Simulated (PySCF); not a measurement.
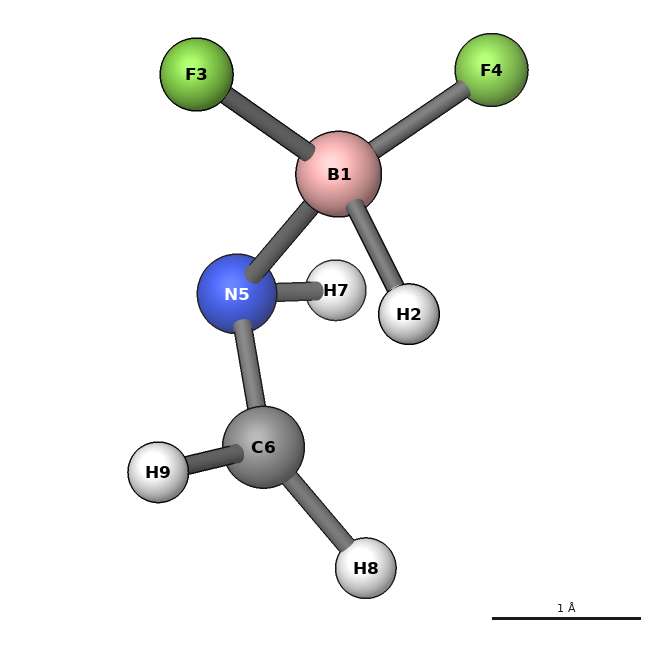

Orthographic view with a scale bar. The geometry was computed by a saddle-point search with PBE0-D4/def2-TZVP.

Reconstruct the coordinates (Å) as seen: x to the right, y up, z towards the viewer, origin at the mean of the atomic positions.

```xyz
9
CH4BF2N
B    0.19   0.85   0.40
H    0.66  -0.09   1.12
F   -0.77   1.53   1.07
F    1.22   1.56  -0.14
N   -0.50   0.04  -0.92
C   -0.32  -0.99  -0.14
H    0.17   0.07  -1.69
H    0.37  -1.81  -0.36
H   -1.03  -1.16   0.66
```

The run behind this (9 atoms in its input) took 53 s of wall time on 4 threads of Arm Neoverse V2. The host was shared with other jobs, which can slow a run.
